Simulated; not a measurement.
## Molecular dynamics, with input and output: SnNH₆Cl (part 1 of 5)

SnNH₆Cl, computed with RHF/def2-SVP.

It belongs to a series of runs on one base structure; here: dynamics from the highest image of the converged band. Figures and captions count atoms from 1; the log counts them from 0 in places.

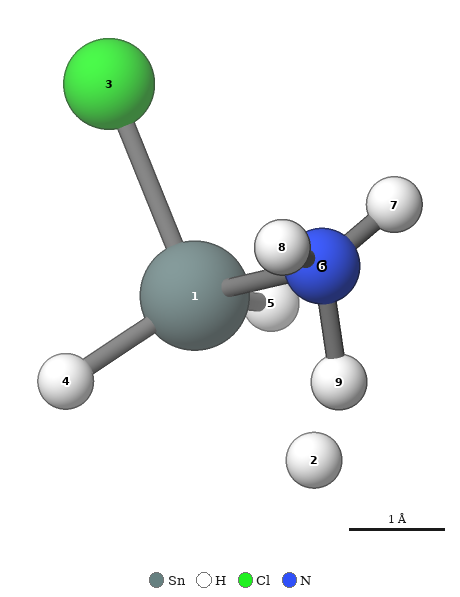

The starting structure (ball-and-stick view, seen at a tilt; atoms are numbered from 1 in the order of the input). Sticks mark near contacts.

### Input
```yaml
crystal:
  periodic: [false, false, false]
  atoms:
    - { symbol: Sn, position_ang: [0.230595, 0.257261, -0.155364] }
    - { symbol: H, position_ang: [-0.75588, 0.733512, 1.805203] }
    - { symbol: Cl, position_ang: [1.892872, 0.280632, -1.892669] }
    - { symbol: H, position_ang: [-1.063918, 1.023528, -0.916672] }
    - { symbol: H, position_ang: [0.265918, -1.358036, 0.326587] }
    - { symbol: "N", position_ang: [1.268774, 1.545594, 1.209717] }
    - { symbol: H, position_ang: [2.136339, 1.200737, 1.59405] }
    - { symbol: H, position_ang: [1.408514, 2.501585, 0.91858] }
    - { symbol: H, position_ang: [0.185686, 1.258087, 1.815969] }
basis:
  gaussian: { orbitals: def2-SVP }
hamiltonian:
  xc: hf
md:
  timestep: 0.5
  n_steps: 200
  ensemble: nve
  temperature: 300.0
  initial_velocities: maxwell_boltzmann
  seed: 7142
```

Run on 1 thread of Arm Neoverse V1, 24 GiB of memory available, shared host.

Launch command:
```bash
dft run input.yaml --threads 1 --pin off --max-ram 2048MiB --backend cpu --events-out ev --progress --plain --runs-dir out
```

### The program's output
```
Engine: dft, aarch64-unknown-linux-gnu
Functional definition: HF
  exchange = exact_x
  correlation = 0
1024 factors; integrals over basis functions are off by at most 4.1e-4 eV
mean field evaluation 1: about -19876.6068 eV, gradient 2.8e1 eV
mean field evaluation 2: about -19876.7071 eV, gradient 2.8e1 eV
mean field evaluation 4: about -19878.7972 eV, gradient 2.6e0 eV
mean field evaluation 8: about -19878.8246 eV, gradient 1.1e-1 eV
mean field -19878.82465970 eV, -730.5333318925 hartree, gradient 1.8e-5 eV, S^2 0.000000; 0 other end points of the search recorded, 0 dependent functions left out
the calculation of the forces begins
reference -19878.82465970 eV, -730.5333318925 hartree; 26, 26 occupied and 62, 62 virtual orbitals, 1024 factors
md step     0: t =     0.00 fs  T =   300.0 K  F+E_penalty+E_count = -19878.82465970 eV  E_kin = 0.271446 eV  conserved = -19878.55321370 eV  (38 SCF iters)
these checks for a lower state are left out or cut short: starts, cluster_reference, orbital_swaps, neighbouring_geometries, increment
1024 factors; integrals over basis functions are off by at most 4.2e-4 eV
mean field evaluation 16: about -19878.6922 eV, gradient 5.8e-3 eV
mean field -19878.82249792 eV, -730.5332524486 hartree, gradient 6.4e-5 eV, S^2 0.000000; 0 other end points of the search recorded, 0 dependent functions left out
the calculation of the forces begins
reference -19878.82249792 eV, -730.5332524486 hartree; 26, 26 occupied and 62, 62 virtual orbitals, 1024 factors
md step     1: t =     0.50 fs  T =   297.7 K  F+E_penalty+E_count = -19878.82249792 eV  E_kin = 0.269348 eV  conserved = -19878.55314996 eV  (34 SCF iters)
[... from here on the SCF iterations and repeated set-up lines of each step are left out, up to the last step ...]
md step     2: t =     1.00 fs  T =   290.9 K  F+E_penalty+E_count = -19878.81626338 eV  E_kin = 0.263251 eV  conserved = -19878.55301220 eV  (35 SCF iters)
md step     3: t =     1.50 fs  T =   282.1 K  F+E_penalty+E_count = -19878.80806571 eV  E_kin = 0.255250 eV  conserved = -19878.55281560 eV  (35 SCF iters)
md step     4: t =     2.00 fs  T =   274.5 K  F+E_penalty+E_count = -19878.80096558 eV  E_kin = 0.248382 eV  conserved = -19878.55258312 eV  (34 SCF iters)
md step     5: t =     2.50 fs  T =   272.2 K  F+E_penalty+E_count = -19878.79862343 eV  E_kin = 0.246280 eV  conserved = -19878.55234370 eV  (34 SCF iters)
md step     6: t =     3.00 fs  T =   279.3 K  F+E_penalty+E_count = -19878.80486677 eV  E_kin = 0.252731 eV  conserved = -19878.55213547 eV  (34 SCF iters)
md step     7: t =     3.50 fs  T =   299.6 K  F+E_penalty+E_count = -19878.82313875 eV  E_kin = 0.271122 eV  conserved = -19878.55201665 eV  (34 SCF iters)
md step     8: t =     4.00 fs  T =   335.5 K  F+E_penalty+E_count = -19878.85567667 eV  E_kin = 0.303594 eV  conserved = -19878.55208249 eV  (33 SCF iters)
md step     9: t =     4.50 fs  T =   386.5 K  F+E_penalty+E_count = -19878.90220341 eV  E_kin = 0.349735 eV  conserved = -19878.55246871 eV  (33 SCF iters)
md step    10: t =     5.00 fs  T =   447.4 K  F+E_penalty+E_count = -19878.95814898 eV  E_kin = 0.404857 eV  conserved = -19878.55329175 eV  (34 SCF iters)
md step    11: t =     5.50 fs  T =   507.3 K  F+E_penalty+E_count = -19879.01341444 eV  E_kin = 0.458970 eV  conserved = -19878.55444406 eV  (33 SCF iters)
md step    12: t =     6.00 fs  T =   552.0 K  F+E_penalty+E_count = -19879.05471979 eV  E_kin = 0.499452 eV  conserved = -19878.55526822 eV  (34 SCF iters)
md step    13: t =     6.50 fs  T =   575.9 K  F+E_penalty+E_count = -19879.07569618 eV  E_kin = 0.521081 eV  conserved = -19878.55461495 eV  (33 SCF iters)
md step    14: t =     7.00 fs  T =   596.7 K  F+E_penalty+E_count = -19879.09212127 eV  E_kin = 0.539867 eV  conserved = -19878.55225384 eV  (34 SCF iters)
md step    15: t =     7.50 fs  T =   653.1 K  F+E_penalty+E_count = -19879.14151986 eV  E_kin = 0.590944 eV  conserved = -19878.55057562 eV  (35 SCF iters)
md step    16: t =     8.00 fs  T =   768.9 K  F+E_penalty+E_count = -19879.24788957 eV  E_kin = 0.695759 eV  conserved = -19878.55213030 eV  (34 SCF iters)
md step    17: t =     8.50 fs  T =   920.2 K  F+E_penalty+E_count = -19879.38794377 eV  E_kin = 0.832571 eV  conserved = -19878.55537235 eV  (34 SCF iters)
md step    18: t =     9.00 fs  T =  1055.7 K  F+E_penalty+E_count = -19879.51234108 eV  E_kin = 0.955221 eV  conserved = -19878.55711963 eV  (35 SCF iters)
md step    19: t =     9.50 fs  T =  1143.2 K  F+E_penalty+E_count = -19879.59105940 eV  E_kin = 1.034404 eV  conserved = -19878.55665586 eV  (35 SCF iters)
md step    20: t =    10.00 fs  T =  1184.8 K  F+E_penalty+E_count = -19879.62714663 eV  E_kin = 1.072071 eV  conserved = -19878.55507566 eV  (35 SCF iters)
md step    21: t =    10.50 fs  T =  1203.7 K  F+E_penalty+E_count = -19879.64260312 eV  E_kin = 1.089166 eV  conserved = -19878.55343732 eV  (35 SCF iters)
md step    22: t =    11.00 fs  T =  1226.5 K  F+E_penalty+E_count = -19879.66207129 eV  E_kin = 1.109806 eV  conserved = -19878.55226538 eV  (39 SCF iters)
md step    23: t =    11.50 fs  T =  1273.1 K  F+E_penalty+E_count = -19879.70370241 eV  E_kin = 1.151929 eV  conserved = -19878.55177369 eV  (35 SCF iters)
md step    24: t =    12.00 fs  T =  1351.6 K  F+E_penalty+E_count = -19879.77504709 eV  E_kin = 1.222949 eV  conserved = -19878.55209778 eV  (35 SCF iters)
md step    25: t =    12.50 fs  T =  1456.0 K  F+E_penalty+E_count = -19879.87074042 eV  E_kin = 1.317400 eV  conserved = -19878.55334009 eV  (34 SCF iters)
md step    26: t =    13.00 fs  T =  1565.0 K  F+E_penalty+E_count = -19879.97139462 eV  E_kin = 1.416018 eV  conserved = -19878.55537642 eV  (34 SCF iters)
md step    27: t =    13.50 fs  T =  1646.1 K  F+E_penalty+E_count = -19880.04679964 eV  E_kin = 1.489415 eV  conserved = -19878.55738447 eV  (34 SCF iters)
md step    28: t =    14.00 fs  T =  1671.7 K  F+E_penalty+E_count = -19880.07011771 eV  E_kin = 1.512615 eV  conserved = -19878.55750282 eV  (33 SCF iters)
md step    29: t =    14.50 fs  T =  1648.1 K  F+E_penalty+E_count = -19880.04553192 eV  E_kin = 1.491276 eV  conserved = -19878.55425638 eV  (35 SCF iters)
md step    30: t =    15.00 fs  T =  1629.7 K  F+E_penalty+E_count = -19880.02485158 eV  E_kin = 1.474574 eV  conserved = -19878.55027796 eV  (34 SCF iters)
md step    31: t =    15.50 fs  T =  1673.9 K  F+E_penalty+E_count = -19880.06542455 eV  E_kin = 1.514542 eV  conserved = -19878.55088234 eV  (35 SCF iters)
md step    32: t =    16.00 fs  T =  1772.0 K  F+E_penalty+E_count = -19880.15855376 eV  E_kin = 1.603362 eV  conserved = -19878.55519142 eV  (34 SCF iters)
md step    33: t =    16.50 fs  T =  1860.3 K  F+E_penalty+E_count = -19880.24098136 eV  E_kin = 1.683195 eV  conserved = -19878.55778644 eV  (33 SCF iters)
md step    34: t =    17.00 fs  T =  1892.4 K  F+E_penalty+E_count = -19880.26943754 eV  E_kin = 1.712311 eV  conserved = -19878.55712647 eV  (34 SCF iters)
md step    35: t =    17.50 fs  T =  1871.5 K  F+E_penalty+E_count = -19880.24839425 eV  E_kin = 1.693401 eV  conserved = -19878.55499362 eV  (32 SCF iters)
md step    36: t =    18.00 fs  T =  1828.8 K  F+E_penalty+E_count = -19880.20773158 eV  E_kin = 1.654719 eV  conserved = -19878.55301300 eV  (35 SCF iters)
md step    37: t =    18.50 fs  T =  1796.8 K  F+E_penalty+E_count = -19880.17763515 eV  E_kin = 1.625811 eV  conserved = -19878.55182448 eV  (34 SCF iters)
md step    38: t =    19.00 fs  T =  1796.4 K  F+E_penalty+E_count = -19880.17693516 eV  E_kin = 1.625376 eV  conserved = -19878.55155892 eV  (27 SCF iters)
md step    39: t =    19.50 fs  T =  1832.0 K  F+E_penalty+E_count = -19880.20987536 eV  E_kin = 1.657633 eV  conserved = -19878.55224207 eV  (26 SCF iters)
md step    40: t =    20.00 fs  T =  1891.7 K  F+E_penalty+E_count = -19880.26548400 eV  E_kin = 1.711622 eV  conserved = -19878.55386217 eV  (39 SCF iters)
md step    41: t =    20.50 fs  T =  1947.8 K  F+E_penalty+E_count = -19880.31853338 eV  E_kin = 1.762441 eV  conserved = -19878.55609213 eV  (37 SCF iters)
md step    42: t =    21.00 fs  T =  1965.6 K  F+E_penalty+E_count = -19880.33627466 eV  E_kin = 1.778533 eV  conserved = -19878.55774211 eV  (37 SCF iters)
md step    43: t =    21.50 fs  T =  1924.5 K  F+E_penalty+E_count = -19880.29811240 eV  E_kin = 1.741370 eV  conserved = -19878.55674239 eV  (37 SCF iters)
md step    44: t =    22.00 fs  T =  1848.1 K  F+E_penalty+E_count = -19880.22478959 eV  E_kin = 1.672187 eV  conserved = -19878.55260226 eV  (36 SCF iters)
md step    45: t =    22.50 fs  T =  1801.0 K  F+E_penalty+E_count = -19880.17932312 eV  E_kin = 1.629618 eV  conserved = -19878.54970470 eV  (40 SCF iters)
md step    46: t =    23.00 fs  T =  1824.3 K  F+E_penalty+E_count = -19880.20286767 eV  E_kin = 1.650673 eV  conserved = -19878.55219513 eV  (39 SCF iters)
md step    47: t =    23.50 fs  T =  1882.8 K  F+E_penalty+E_count = -19880.26005677 eV  E_kin = 1.703560 eV  conserved = -19878.55649718 eV  (36 SCF iters)
md step    48: t =    24.00 fs  T =  1910.0 K  F+E_penalty+E_count = -19880.28602384 eV  E_kin = 1.728198 eV  conserved = -19878.55782593 eV  (37 SCF iters)
md step    49: t =    24.50 fs  T =  1877.7 K  F+E_penalty+E_count = -19880.25526577 eV  E_kin = 1.698970 eV  conserved = -19878.55629624 eV  (36 SCF iters)
md step    50: t =    25.00 fs  T =  1804.1 K  F+E_penalty+E_count = -19880.18637521 eV  E_kin = 1.632394 eV  conserved = -19878.55398108 eV  (36 SCF iters)
md step    51: t =    25.50 fs  T =  1725.2 K  F+E_penalty+E_count = -19880.11318436 eV  E_kin = 1.560983 eV  conserved = -19878.55220134 eV  (38 SCF iters)
md step    52: t =    26.00 fs  T =  1671.0 K  F+E_penalty+E_count = -19880.06334026 eV  E_kin = 1.511983 eV  conserved = -19878.55135760 eV  (27 SCF iters)
md step    53: t =    26.50 fs  T =  1656.6 K  F+E_penalty+E_count = -19880.05036858 eV  E_kin = 1.498882 eV  conserved = -19878.55148666 eV  (26 SCF iters)
md step    54: t =    27.00 fs  T =  1679.5 K  F+E_penalty+E_count = -19880.07221968 eV  E_kin = 1.519650 eV  conserved = -19878.55257002 eV  (27 SCF iters)
md step    55: t =    27.50 fs  T =  1721.0 K  F+E_penalty+E_count = -19880.11168148 eV  E_kin = 1.557183 eV  conserved = -19878.55449805 eV  (37 SCF iters)
md step    56: t =    28.00 fs  T =  1749.0 K  F+E_penalty+E_count = -19880.13923951 eV  E_kin = 1.582560 eV  conserved = -19878.55667926 eV  (37 SCF iters)
md step    57: t =    28.50 fs  T =  1731.3 K  F+E_penalty+E_count = -19880.12405149 eV  E_kin = 1.566527 eV  conserved = -19878.55752434 eV  (36 SCF iters)
md step    58: t =    29.00 fs  T =  1661.9 K  F+E_penalty+E_count = -19880.05880567 eV  E_kin = 1.503694 eV  conserved = -19878.55511155 eV  (32 SCF iters)
md step    59: t =    29.50 fs  T =  1584.6 K  F+E_penalty+E_count = -19879.98444325 eV  E_kin = 1.433803 eV  conserved = -19878.55064032 eV  (25 SCF iters)
md step    60: t =    30.00 fs  T =  1566.3 K  F+E_penalty+E_count = -19879.96681727 eV  E_kin = 1.417190 eV  conserved = -19878.54962775 eV  (26 SCF iters)
md step    61: t =    30.50 fs  T =  1620.9 K  F+E_penalty+E_count = -19880.02018774 eV  E_kin = 1.466613 eV  conserved = -19878.55357444 eV  (26 SCF iters)
md step    62: t =    31.00 fs  T =  1691.4 K  F+E_penalty+E_count = -19880.08759469 eV  E_kin = 1.530423 eV  conserved = -19878.55717140 eV  (34 SCF iters)
md step    63: t =    31.50 fs  T =  1718.5 K  F+E_penalty+E_count = -19880.11226149 eV  E_kin = 1.554940 eV  conserved = -19878.55732171 eV  (33 SCF iters)
md step    64: t =    32.00 fs  T =  1691.7 K  F+E_penalty+E_count = -19880.08600390 eV  E_kin = 1.530663 eV  conserved = -19878.55534134 eV  (32 SCF iters)
md step    65: t =    32.50 fs  T =  1638.1 K  F+E_penalty+E_count = -19880.03537676 eV  E_kin = 1.482220 eV  conserved = -19878.55315650 eV  (34 SCF iters)
md step    66: t =    33.00 fs  T =  1593.1 K  F+E_penalty+E_count = -19879.99316695 eV  E_kin = 1.441479 eV  conserved = -19878.55168794 eV  (33 SCF iters)
md step    67: t =    33.50 fs  T =  1581.9 K  F+E_penalty+E_count = -19879.98247873 eV  E_kin = 1.431303 eV  conserved = -19878.55117566 eV  (26 SCF iters)
md step    68: t =    34.00 fs  T =  1613.5 K  F+E_penalty+E_count = -19880.01158808 eV  E_kin = 1.459945 eV  conserved = -19878.55164326 eV  (26 SCF iters)
md step    69: t =    34.50 fs  T =  1679.7 K  F+E_penalty+E_count = -19880.07293094 eV  E_kin = 1.519834 eV  conserved = -19878.55309727 eV  (26 SCF iters)
md step    70: t =    35.00 fs  T =  1755.4 K  F+E_penalty+E_count = -19880.14364550 eV  E_kin = 1.588336 eV  conserved = -19878.55530928 eV  (34 SCF iters)
md step    71: t =    35.50 fs  T =  1805.1 K  F+E_penalty+E_count = -19880.19059104 eV  E_kin = 1.633258 eV  conserved = -19878.55733261 eV  (35 SCF iters)
md step    72: t =    36.00 fs  T =  1800.8 K  F+E_penalty+E_count = -19880.18664589 eV  E_kin = 1.629444 eV  conserved = -19878.55720192 eV  (33 SCF iters)
md step    73: t =    36.50 fs  T =  1752.9 K  F+E_penalty+E_count = -19880.13971219 eV  E_kin = 1.586091 eV  conserved = -19878.55362154 eV  (33 SCF iters)
md step    74: t =    37.00 fs  T =  1720.1 K  F+E_penalty+E_count = -19880.10618586 eV  E_kin = 1.556416 eV  conserved = -19878.54976956 eV  (26 SCF iters)
md step    75: t =    37.50 fs  T =  1757.9 K  F+E_penalty+E_count = -19880.14148793 eV  E_kin = 1.590569 eV  conserved = -19878.55091872 eV  (26 SCF iters)
md step    76: t =    38.00 fs  T =  1850.1 K  F+E_penalty+E_count = -19880.22939931 eV  E_kin = 1.673996 eV  conserved = -19878.55540334 eV  (34 SCF iters)
md step    77: t =    38.50 fs  T =  1929.7 K  F+E_penalty+E_count = -19880.30376093 eV  E_kin = 1.746020 eV  conserved = -19878.55774138 eV  (33 SCF iters)
md step    78: t =    39.00 fs  T =  1953.7 K  F+E_penalty+E_count = -19880.32463532 eV  E_kin = 1.767787 eV  conserved = -19878.55684803 eV  (33 SCF iters)
md step    79: t =    39.50 fs  T =  1929.0 K  F+E_penalty+E_count = -19880.30005335 eV  E_kin = 1.745380 eV  conserved = -19878.55467323 eV  (34 SCF iters)
md step    80: t =    40.00 fs  T =  1887.6 K  F+E_penalty+E_count = -19880.26073821 eV  E_kin = 1.707952 eV  conserved = -19878.55278597 eV  (34 SCF iters)
md step    81: t =    40.50 fs  T =  1860.9 K  F+E_penalty+E_count = -19880.23553105 eV  E_kin = 1.683786 eV  conserved = -19878.55174533 eV  (33 SCF iters)
md step    82: t =    41.00 fs  T =  1867.0 K  F+E_penalty+E_count = -19880.24090894 eV  E_kin = 1.689274 eV  conserved = -19878.55163480 eV  (34 SCF iters)
md step    83: t =    41.50 fs  T =  1907.7 K  F+E_penalty+E_count = -19880.27855768 eV  E_kin = 1.726102 eV  conserved = -19878.55245544 eV  (34 SCF iters)
md step    84: t =    42.00 fs  T =  1968.4 K  F+E_penalty+E_count = -19880.33524487 eV  E_kin = 1.781077 eV  conserved = -19878.55416756 eV  (34 SCF iters)
md step    85: t =    42.50 fs  T =  2020.3 K  F+E_penalty+E_count = -19880.38435328 eV  E_kin = 1.827979 eV  conserved = -19878.55637441 eV  (34 SCF iters)
md step    86: t =    43.00 fs  T =  2029.2 K  F+E_penalty+E_count = -19880.39379103 eV  E_kin = 1.836029 eV  conserved = -19878.55776226 eV  (34 SCF iters)
md step    87: t =    43.50 fs  T =  1979.5 K  F+E_penalty+E_count = -19880.34734408 eV  E_kin = 1.791078 eV  conserved = -19878.55626609 eV  (35 SCF iters)
md step    88: t =    44.00 fs  T =  1902.2 K  F+E_penalty+E_count = -19880.27304108 eV  E_kin = 1.721136 eV  conserved = -19878.55190464 eV  (35 SCF iters)
md step    89: t =    44.50 fs  T =  1864.4 K  F+E_penalty+E_count = -19880.23650033 eV  E_kin = 1.686929 eV  conserved = -19878.54957141 eV  (26 SCF iters)
md step    90: t =    45.00 fs  T =  1898.9 K  F+E_penalty+E_count = -19880.27081585 eV  E_kin = 1.718172 eV  conserved = -19878.55264360 eV  (28 SCF iters)
md step    91: t =    45.50 fs  T =  1962.2 K  F+E_penalty+E_count = -19880.33224007 eV  E_kin = 1.775462 eV  conserved = -19878.55677852 eV  (33 SCF iters)
md step    92: t =    46.00 fs  T =  1989.2 K  F+E_penalty+E_count = -19880.35759708 eV  E_kin = 1.799908 eV  conserved = -19878.55768858 eV  (34 SCF iters)
md step    93: t =    46.50 fs  T =  1957.8 K  F+E_penalty+E_count = -19880.32741534 eV  E_kin = 1.771445 eV  conserved = -19878.55597076 eV  (38 SCF iters)
md step    94: t =    47.00 fs  T =  1889.6 K  F+E_penalty+E_count = -19880.26342437 eV  E_kin = 1.709723 eV  conserved = -19878.55370171 eV  (35 SCF iters)
md step    95: t =    47.50 fs  T =  1820.3 K  F+E_penalty+E_count = -19880.19908464 eV  E_kin = 1.647028 eV  conserved = -19878.55205680 eV  (35 SCF iters)
md step    96: t =    48.00 fs  T =  1777.9 K  F+E_penalty+E_count = -19880.16005104 eV  E_kin = 1.608686 eV  conserved = -19878.55136473 eV  (35 SCF iters)
md step    97: t =    48.50 fs  T =  1774.7 K  F+E_penalty+E_count = -19880.15741114 eV  E_kin = 1.605763 eV  conserved = -19878.55164798 eV  (35 SCF iters)
md step    98: t =    49.00 fs  T =  1805.6 K  F+E_penalty+E_count = -19880.18658848 eV  E_kin = 1.633705 eV  conserved = -19878.55288398 eV  (35 SCF iters)
md step    99: t =    49.50 fs  T =  1849.0 K  F+E_penalty+E_count = -19880.22797255 eV  E_kin = 1.673054 eV  conserved = -19878.55491894 eV  (34 SCF iters)
md step   100: t =    50.00 fs  T =  1871.7 K  F+E_penalty+E_count = -19880.25059711 eV  E_kin = 1.693559 eV  conserved = -19878.55703853 eV  (35 SCF iters)
md step   101: t =    50.50 fs  T =  1842.9 K  F+E_penalty+E_count = -19880.22500525 eV  E_kin = 1.667500 eV  conserved = -19878.55750572 eV  (34 SCF iters)
md step   102: t =    51.00 fs  T =  1763.1 K  F+E_penalty+E_count = -19880.14986291 eV  E_kin = 1.595297 eV  conserved = -19878.55456630 eV  (34 SCF iters)
md step   103: t =    51.50 fs  T =  1683.5 K  F+E_penalty+E_count = -19880.07338135 eV  E_kin = 1.523233 eV  conserved = -19878.55014842 eV  (28 SCF iters)
md step   104: t =    52.00 fs  T =  1669.0 K  F+E_penalty+E_count = -19880.06004173 eV  E_kin = 1.510150 eV  conserved = -19878.54989126 eV  (28 SCF iters)
md step   105: t =    52.50 fs  T =  1723.4 K  F+E_penalty+E_count = -19880.11349554 eV  E_kin = 1.559345 eV  conserved = -19878.55415050 eV  (28 SCF iters)
md step   106: t =    53.00 fs  T =  1784.4 K  F+E_penalty+E_count = -19880.17192821 eV  E_kin = 1.614595 eV  conserved = -19878.55733289 eV  (35 SCF iters)
md step   107: t =    53.50 fs  T =  1798.0 K  F+E_penalty+E_count = -19880.18395206 eV  E_kin = 1.626881 eV  conserved = -19878.55707061 eV  (33 SCF iters)
md step   108: t =    54.00 fs  T =  1760.3 K  F+E_penalty+E_count = -19880.14769512 eV  E_kin = 1.592713 eV  conserved = -19878.55498224 eV  (35 SCF iters)
md step   109: t =    54.50 fs  T =  1700.8 K  F+E_penalty+E_count = -19880.09183655 eV  E_kin = 1.538951 eV  conserved = -19878.55288601 eV  (35 SCF iters)
md step   110: t =    55.00 fs  T =  1654.0 K  F+E_penalty+E_count = -19880.04810317 eV  E_kin = 1.496532 eV  conserved = -19878.55157137 eV  (28 SCF iters)
md step   111: t =    55.50 fs  T =  1642.4 K  F+E_penalty+E_count = -19880.03727561 eV  E_kin = 1.486058 eV  conserved = -19878.55121731 eV  (27 SCF iters)
md step   112: t =    56.00 fs  T =  1672.4 K  F+E_penalty+E_count = -19880.06504577 eV  E_kin = 1.513200 eV  conserved = -19878.55184576 eV  (27 SCF iters)
```

The run behind this (9 atoms in its input) took 6.7 min on one thread of Arm Neoverse V1. The machine was shared, and the program was a development build.
